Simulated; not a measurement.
## Geometry relaxation of C$_{2}$H$_{7}$InSi (part 1 of 2)

The run: geometry relaxation of C$_{2}$H$_{7}$InSi. Method and program: RKS r2SCAN/def2-SVP.

It belongs to a series of runs on one base structure; here: end point A relaxed.

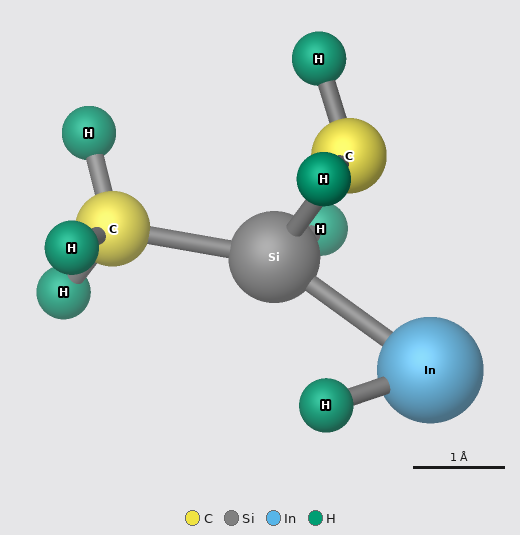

Figure 1. The structure as given in the input (ball-and-stick view, seen at a tilt). Sticks mark near contacts.

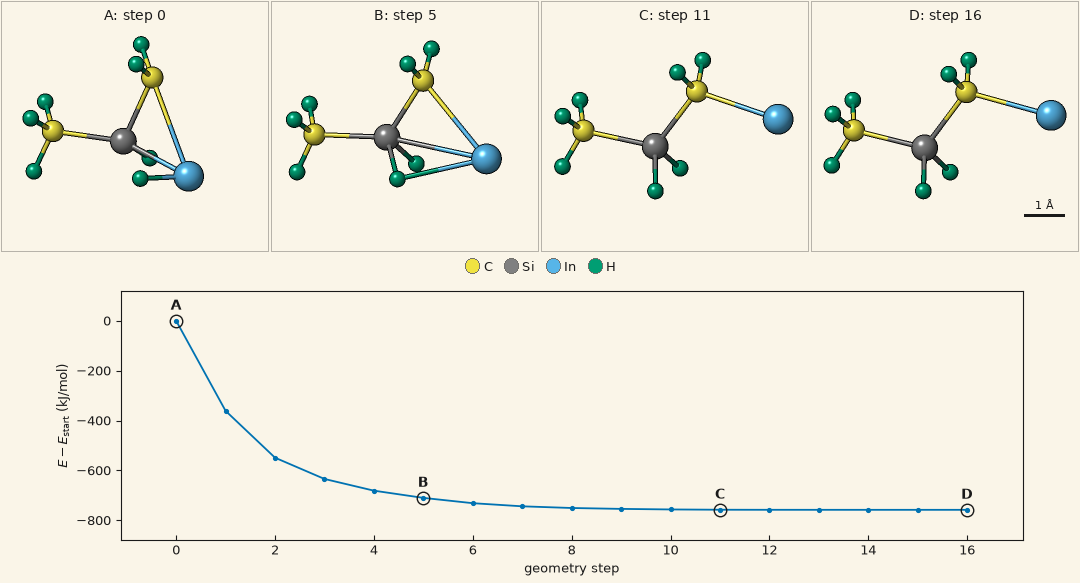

Figure 2. Frames of the relaxation (ball-and-stick view, seen at a tilt) above the curves, on which the letters mark them (the first geometry is step 0 here and step 1 in the log).

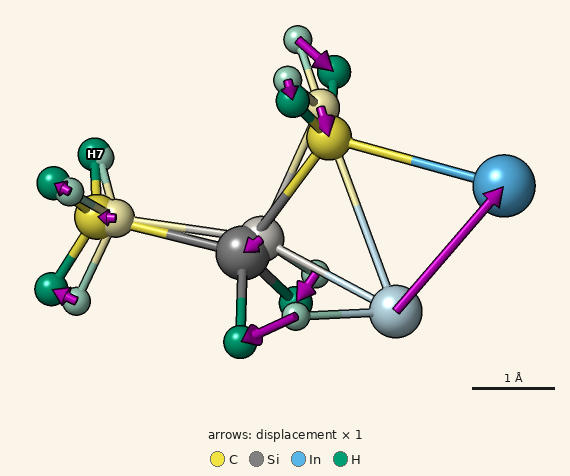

Figure 3. Start (faint) and end (solid) with the displacements as pink arrows, at true length (ball-and-stick view, seen at a tilt). The two geometries are laid on each other by the best rigid fit. Over 16 geometry steps the energy falls by 758.0 kJ/mol. The largest force component goes from 13 to 0.0092 eV/Å. The atom that moves furthest after the best rigid fit is In4 (2.03 Å). By element the largest moves are In 2.03 Å, H 0.90 Å, C 0.42 Å, Si 0.29 Å. Distances before and after: In4–H11 1.350 → 3.742 Å, Si2–In4 2.145 → 3.480 Å, C3–In4 2.704 → 2.275 Å, Si2–H11 1.933 → 1.505 Å. New bonds form: Si2–H11 (1.93 → 1.50 Å). Bonds break: In4–H11 (1.35 → 3.74 Å), Si2–In4 (2.15 → 3.48 Å). Among the angles that change: Si2–C3–In4 52.2° → 114.2°, In4–C3–H10 152.3° → 107.1°, C1–Si2–C3 108.1° → 115.7°. (Atoms are counted from 1 in the order of the input.)

These pictures come from the run below.

Input:
```yaml
crystal:
  periodic: [false, false, false]
  atoms:
    - { symbol: C, position_ang: [-0.7412, 1.2708, 0.167] }
    - { symbol: Si, position_ang: [-0.1133, -0.2956, -0.5057] }
    - { symbol: C, position_ang: [1.4293, -0.7234, 0.3914] }
    - { symbol: In, position_ang: [-0.2665, -2.4025, -0.8791] }
    - { symbol: H, position_ang: [-1.7223, 1.5634, -0.4027] }
    - { symbol: H, position_ang: [-1.0056, 1.2245, 1.2368] }
    - { symbol: H, position_ang: [-0.0164, 2.1246, 0.0084] }
    - { symbol: H, position_ang: [0.2178, -0.1323, -1.9459] }
    - { symbol: H, position_ang: [1.2248, -0.9636, 1.4996] }
    - { symbol: H, position_ang: [2.1543, 0.1448, 0.4082] }
    - { symbol: H, position_ang: [-1.0955, -1.8677, 0.0428] }
basis:
  gaussian: { orbitals: def2-SVP }
hamiltonian:
  xc: r2scan
relax:
  f_tol: 0.015
  max_steps: 40
```

Command:
```bash
dft run input.yaml --threads 2 --pin off --max-ram 3072MiB --backend cpu --events-out ev --progress --plain --runs-dir out
```

Log:
```
The last accepted step is kept in [file] (removed where the run ends without a failure and the disk answers)
Engine: dft, aarch64-unknown-linux-gnu
Functional definition: r2SCAN
  parameter k0 = 0.174
  parameter k1 = 0.065
  parameter a1 = 4.9479
  exchange = r2scan_x(k0 = k0, k1 = k1, a1 = a1)
  correlation = r2scan_c
1234 factors; their error is unknown
mean field evaluation 1: about -15213.5547 eV, gradient 7.2e1 eV
mean field evaluation 2: about -15142.4990 eV, gradient 1.4e2 eV
mean field evaluation 4: about -15217.8385 eV, gradient 4.4e1 eV
mean field evaluation 8: about -15227.7137 eV, gradient 7.3e-1 eV
mean field evaluation 16: about -15227.6665 eV, gradient 7.1e-3 eV
mean field -15227.66645483 eV, -559.6064205321 hartree, gradient 2.8e-5 eV, S^2 0.000000; 1 other end points of the search recorded, 0 dependent functions left out
the calculation of the forces begins
reference -15227.66646710 eV, -559.6064209830 hartree; 27, 27 occupied and 80, 80 virtual orbitals, 1234 factors
relax step   1: F+E_penalty+E_count = -15227.66645483 eV  Δ(F+E_penalty+E_count) = +0.000e0 eV  max|allowed force component| = 1.295e1 eV/Å  Δτ_max = 0.0000 Å  (53 SCF iters, accepted)
these checks for a lower state are left out or cut short: starts, cluster_reference, orbital_swaps, neighbouring_geometries, increment
1234 factors; their error is unknown
mean field evaluation 32: about -15231.4093 eV, gradient 3.1e-1 eV
mean field -15231.41001608 eV, -559.7439938705 hartree, gradient 4.6e-5 eV, S^2 0.000000; 0 other end points of the search recorded, 0 dependent functions left out
[... from here on the field's lines of each further geometry are left out, up to the last ...]
relax step   2: F+E_penalty+E_count = -15231.41001608 eV  Δ(F+E_penalty+E_count) = -3.744e0 eV  max|allowed force component| = 5.925e0 eV/Å  Δτ_max = 0.1946 Å  (36 SCF iters, accepted)
relax step   3: F+E_penalty+E_count = -15233.35610645 eV  Δ(F+E_penalty+E_count) = -1.946e0 eV  max|allowed force component| = 2.447e0 eV/Å  Δτ_max = 0.1946 Å  (35 SCF iters, accepted)
relax step   4: F+E_penalty+E_count = -15234.23927959 eV  Δ(F+E_penalty+E_count) = -8.832e-1 eV  max|allowed force component| = 1.069e0 eV/Å  Δτ_max = 0.1950 Å  (35 SCF iters, accepted)
relax step   5: F+E_penalty+E_count = -15234.72593964 eV  Δ(F+E_penalty+E_count) = -4.867e-1 eV  max|allowed force component| = 8.551e-1 eV/Å  Δτ_max = 0.1995 Å  (31 SCF iters, accepted)
relax step   6: F+E_penalty+E_count = -15235.02574576 eV  Δ(F+E_penalty+E_count) = -2.998e-1 eV  max|allowed force component| = 6.587e-1 eV/Å  Δτ_max = 0.2000 Å  (30 SCF iters, accepted)
relax step   7: F+E_penalty+E_count = -15235.24626499 eV  Δ(F+E_penalty+E_count) = -2.205e-1 eV  max|allowed force component| = 4.267e-1 eV/Å  Δτ_max = 0.1951 Å  (30 SCF iters, accepted)
relax step   8: F+E_penalty+E_count = -15235.37625177 eV  Δ(F+E_penalty+E_count) = -1.300e-1 eV  max|allowed force component| = 2.286e-1 eV/Å  Δτ_max = 0.1950 Å  (31 SCF iters, accepted)
relax step   9: F+E_penalty+E_count = -15235.44606295 eV  Δ(F+E_penalty+E_count) = -6.981e-2 eV  max|allowed force component| = 1.338e-1 eV/Å  Δτ_max = 0.1950 Å  (31 SCF iters, accepted)
relax step  10: F+E_penalty+E_count = -15235.48310494 eV  Δ(F+E_penalty+E_count) = -3.704e-2 eV  max|allowed force component| = 1.336e-1 eV/Å  Δτ_max = 0.1994 Å  (31 SCF iters, accepted)
relax step  11: F+E_penalty+E_count = -15235.50647351 eV  Δ(F+E_penalty+E_count) = -2.337e-2 eV  max|allowed force component| = 1.118e-1 eV/Å  Δτ_max = 0.1918 Å  (30 SCF iters, accepted)
relax step  12: F+E_penalty+E_count = -15235.51838204 eV  Δ(F+E_penalty+E_count) = -1.191e-2 eV  max|allowed force component| = 8.865e-2 eV/Å  Δτ_max = 0.2000 Å  (31 SCF iters, accepted)
relax step  13: F+E_penalty+E_count = -15235.52092725 eV  Δ(F+E_penalty+E_count) = -2.545e-3 eV  max|allowed force component| = 4.547e-2 eV/Å  Δτ_max = 0.0737 Å  (29 SCF iters, accepted)
relax step  14: F+E_penalty+E_count = -15235.52175046 eV  Δ(F+E_penalty+E_count) = -8.232e-4 eV  max|allowed force component| = 6.323e-3 eV/Å  Δτ_max = 0.0403 Å  (30 SCF iters, accepted)
relax step  15: F+E_penalty+E_count = -15235.52205645 eV  Δ(F+E_penalty+E_count) = -3.060e-4 eV  max|allowed force component| = 1.980e-2 eV/Å  Δτ_max = 0.0577 Å  (29 SCF iters, accepted)
relax step  16: F+E_penalty+E_count = -15235.52215574 eV  Δ(F+E_penalty+E_count) = -9.929e-5 eV  max|allowed force component| = 1.584e-2 eV/Å  Δτ_max = 0.0182 Å  (30 SCF iters, accepted)
the calculation of the forces begins
reference -15235.52224077 eV, -559.8951153403 hartree; 27, 27 occupied and 80, 80 virtual orbitals, 1234 factors
relax step  17: F+E_penalty+E_count = -15235.52222820 eV  Δ(F+E_penalty+E_count) = -7.245e-5 eV  max|allowed force component| = 9.230e-3 eV/Å  Δτ_max = 0.0282 Å  (30 SCF iters, accepted)
1234 factors; their error is unknown
mean field evaluation 160: about -15235.5222 eV, gradient 5.4e-4 eV
mean field -15235.52222820 eV, -559.8951148783 hartree, gradient 1.7e-5 eV, S^2 0.000000; 1 other end points of the search recorded, 0 dependent functions left out
the calculation of the forces begins
reference -15235.52224077 eV, -559.8951153403 hartree; 27, 27 occupied and 80, 80 virtual orbitals, 1234 factors
Total energy: -15235.52224077 eV, -559.8951153403 hartree
Atom 0 at    -0.801506     1.496105     0.226115 Å, force     0.000732    -0.001118     0.003509 eV/Å
Atom 1 at    -0.380523    -0.216704    -0.446026 Å, force     0.001785     0.007539    -0.003088 eV/Å
Atom 2 at     1.112193    -1.035336     0.306912 Å, force     0.003706    -0.002165     0.009230 eV/Å
Atom 3 at     1.570429    -3.097410    -0.538166 Å, force     0.000130     0.000072    -0.000648 eV/Å
Atom 4 at    -1.694847     1.913567    -0.267038 Å, force     0.003243    -0.003063     0.001126 eV/Å
Atom 5 at    -0.999682     1.453716     1.309649 Å, force    -0.000507     0.001341    -0.003856 eV/Å
Atom 6 at     0.034312     2.196636     0.065315 Å, force    -0.003836    -0.004316    -0.000103 eV/Å
Atom 7 at    -0.185449    -0.098598    -1.933344 Å, force    -0.000286     0.000741    -0.003736 eV/Å
Atom 8 at     0.977698    -1.155367     1.400528 Å, force     0.001926     0.001997    -0.006246 eV/Å
Atom 9 at     2.015535    -0.411805     0.153573 Å, force    -0.006156    -0.002284     0.000846 eV/Å
Atom 10 at    -1.582760    -1.101802    -0.256718 Å, force    -0.000736     0.001255     0.002966 eV/Å
Dipole moment:     0.213130    -0.062931     0.140435 e Å
```

Trajectory as extended XYZ (Å, eV, eV/Å), 17 frames, from step=1 to step=17:
```
11
Properties=species:S:1:pos:R:3:forces:R:3 step=1 energy=-15227.66646
C    -0.7412    1.2708    0.1670   -2.7411   2.0003  -0.9977
Si   -0.1133   -0.2956   -0.5057    2.3911   7.2962   3.9943
C     1.4293   -0.7234    0.3914   -1.1613   0.4259   1.3566
In   -0.2665   -2.4025   -0.8791    7.4070 -12.9458  -8.8713
H    -1.7223    1.5634   -0.4027    1.3318  -0.0878   0.9774
H    -1.0056    1.2245    1.2368    0.1354  -0.0562  -0.0404
H    -0.0164    2.1246    0.0084   -0.4290  -0.8234   0.0972
H     0.2178   -0.1323   -1.9459   -0.5103  -0.3749  -0.7634
H     1.2248   -0.9636    1.4996    0.0741   0.0054  -1.3835
H     2.1543    0.1448    0.4082    0.1062  -1.3425  -0.9406
H    -1.0955   -1.8677    0.0428   -6.6039   5.9028   6.5715
11
Properties=species:S:1:pos:R:3:forces:R:3 step=2 energy=-15231.41002
C    -0.7845    1.3144    0.1675   -1.8487   1.2511  -0.5285
Si   -0.0777   -0.2232   -0.4589    1.5925   2.0424   2.4982
C     1.4188   -0.7205    0.4146   -0.9361   0.1592   0.5036
In   -0.1883   -2.5701   -0.9398    3.5003  -5.9255  -3.3404
H    -1.7248    1.5781   -0.3934    0.4791   0.2372   0.5314
H    -1.0099    1.2317    1.2410    0.0266   0.0697   0.0108
H    -0.0277    2.1210    0.0117   -0.3320  -0.3530   0.0578
H     0.1971   -0.1426   -1.9491   -0.7000  -0.4025  -0.1244
H     1.2222   -0.9679    1.4911    0.0159   0.0011  -0.6213
H     2.1731    0.1075    0.3810    0.2429  -1.0931  -0.6695
H    -1.1328   -1.7854    0.0554   -2.0406   4.0135   1.6823
11
Properties=species:S:1:pos:R:3:forces:R:3 step=3 energy=-15233.35611
C    -0.8358    1.3449    0.1645   -0.3002   0.5539   0.1472
Si   -0.0489   -0.1910   -0.3870   -0.1563   0.0631   0.5484
C     1.4065   -0.7364    0.4347    0.0319  -0.0355  -0.0130
In   -0.0851   -2.7275   -0.9893    1.6785  -2.2380  -0.9102
H    -1.7392    1.6013   -0.3837   -0.4424   0.3856  -0.0477
H    -1.0188    1.2426    1.2436   -0.1358   0.2086   0.0407
H    -0.0489    2.1121    0.0118   -0.2988   0.0068   0.0509
H     0.1437   -0.1744   -1.9252   -0.5387  -0.3296   0.4192
H     1.2229   -0.9711    1.4891    0.0408  -0.1518   0.1871
H     2.1944    0.0474    0.3459    0.2606  -0.9101  -0.3510
H    -1.1255   -1.6049    0.0164   -0.1394   2.4469  -0.0715
11
Properties=species:S:1:pos:R:3:forces:R:3 step=4 energy=-15234.23928
C    -0.8743    1.3747    0.1668    0.3639   0.2029   0.3583
Si   -0.0653   -0.1853   -0.3411   -0.7740  -0.1177  -0.4365
C     1.3890   -0.7676    0.4404    0.5426  -0.1371  -0.1020
In    0.0434   -2.8386   -0.9966    1.0691  -0.5785  -0.0288
H    -1.7711    1.6361   -0.3785   -0.5638   0.3182  -0.1641
H    -1.0400    1.2733    1.2494   -0.2280   0.2662   0.0400
H    -0.0759    2.1243    0.0156   -0.2636   0.1812   0.0331
H     0.0858   -0.2096   -1.8822   -0.2844  -0.1731   0.3832
H     1.2345   -0.9911    1.4982    0.0877  -0.1917   0.3207
H     2.2264   -0.0458    0.3030    0.1360  -0.8303  -0.1664
H    -1.0871   -1.4273   -0.0543   -0.0854   1.0600  -0.2373
```

Time and hardware: the r2SCAN/def2-SVP relaxation behind this (11 atoms in its input) needed 78 s on 2 threads of Arm Neoverse V1, with a peak memory of 0.17 GiB. The host was shared with other jobs. The program was a development build.
